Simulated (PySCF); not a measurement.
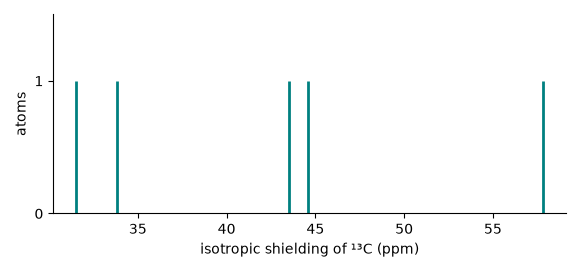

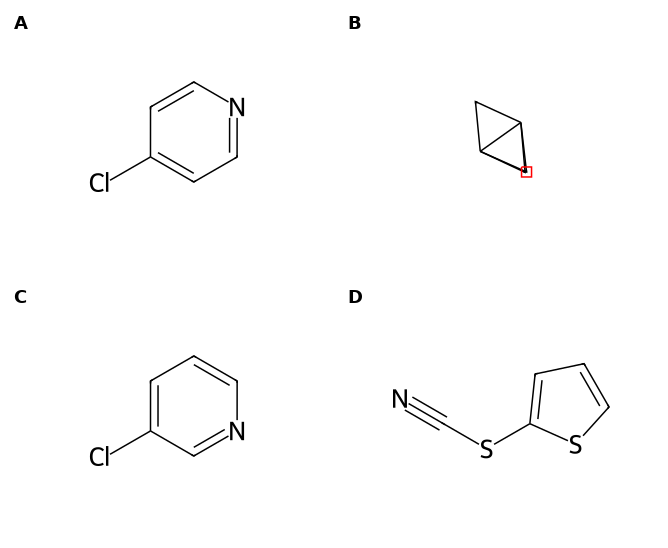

The sticks are computed shieldings of one of the molecules, for one fixed geometry (GFN2-xTB) with near-equal lines merged to their mean. Low shielding means a high chemical shift. Method: GIAO PBE0/pcSseg-1 NMR shielding, non-relativistic, gas phase (PySCF 2.14.0).

Question: Which molecule gives this pattern?

Answer: C, `Clc1cccnc1`. Its 5 C atoms give lines at 31.5, 33.8, 43.5, 44.6, 57.8 ppm.

Timing: 4 timed runs behind this (PBE0/pcSseg-1 NMR shielding; inputs of 11 atoms) took 7.7 to 19 s of wall time each, on one thread (processor not recorded).
